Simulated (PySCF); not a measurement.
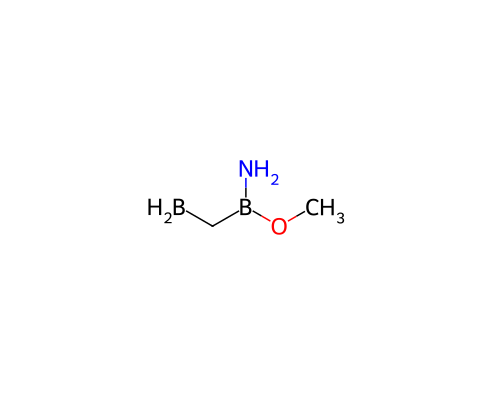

Figure drawn from computed geometries.

Write the SMILES.

Answer. BCB(N)OC

What is the molecular formula?

Answer. C2H9B2NO.

An optimisation with GFN2-xTB gave a structure of which point group?

Answer. C1. Other conformers may differ.

Timing: the TDDFT B3LYP/def2-SVPD run behind this (15 atoms in its input) took 58 s of wall time on one thread of Intel Xeon at 2.5 GHz, with a peak memory of 0.7 GiB. The host was shared, so the time is rough.
